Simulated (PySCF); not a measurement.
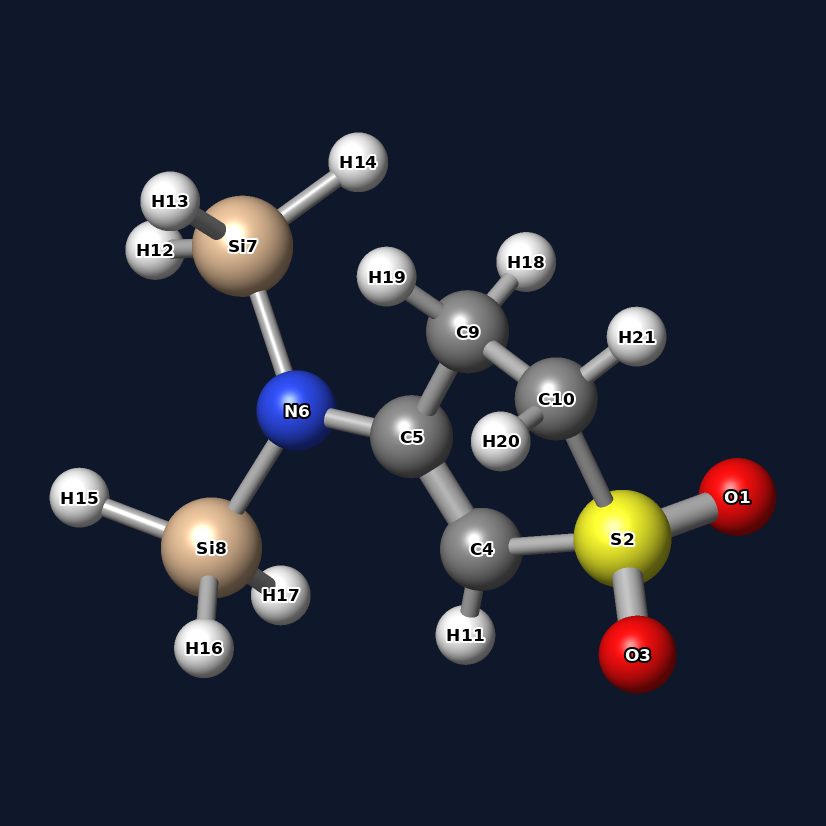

The thickness of each stick grows with its Mayer bond order. The computed structure is the end point of a GFN2-xTB optimisation. No frequency run is at hand to confirm it as a minimum. Method: PBE0/pcSseg-1 (PySCF 2.14.0).

List the Mayer bond orders of O1–S2, S2–O3, S2–C4, S2–C10, C4–C5, C5–N6, C5–C9, N6–Si7, N6–Si8, C9–C10 (bonds between heavy atoms, one of each equivalent set).

| bond | Mayer order | length (Å) |
| --- | --- | --- |
| O1–S2 | 1.74 | 1.439 |
| S2–O3 | 1.74 | 1.438 |
| S2–C4 | 0.89 | 1.768 |
| S2–C10 | 0.88 | 1.825 |
| C4–C5 | 1.70 | 1.333 |
| C5–N6 | 1.01 | 1.372 |
| C5–C9 | 1.05 | 1.514 |
| N6–Si7 | 0.86 | 1.756 |
| N6–Si8 | 0.86 | 1.761 |
| C9–C10 | 1.02 | 1.515 |

The geometry is semi-empirical. Around Si such bond lengths and angles can be off by a tenth of an ångström or more and by several degrees, and values that hang on the shape move with them.

Timing: the PBE0/pcSseg-1 NMR shielding run behind this (21 atoms in its input) needed 1.9 min (wall time) on one thread (processor not recorded).
